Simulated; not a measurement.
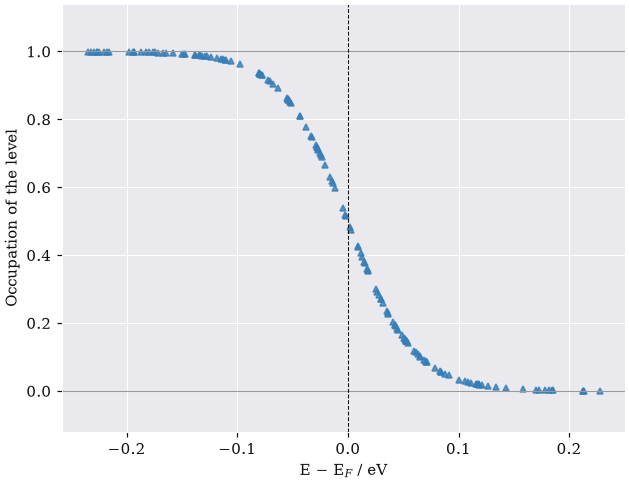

Occupations of the one-electron levels of the k mesh against their energy, from a run on LiAuF₆, space group P4/mmm, 8 atoms in the cell, AlSiNi6-123 type type, with the program.

Name the smearing function and its width.

Fermi-Dirac smearing with a width of 0.03 eV. The occupations stay between 0 and 1 and have long exponential tails; the slope at the Fermi level is 1/(4 × width).

The r2SCAN+rVV10 single point behind this (8 atoms in its input) took 11 s of wall time on 4 threads of Arm Neoverse V1, with a peak memory of 0.73 GiB. The host was shared with other jobs. The program was a development build.
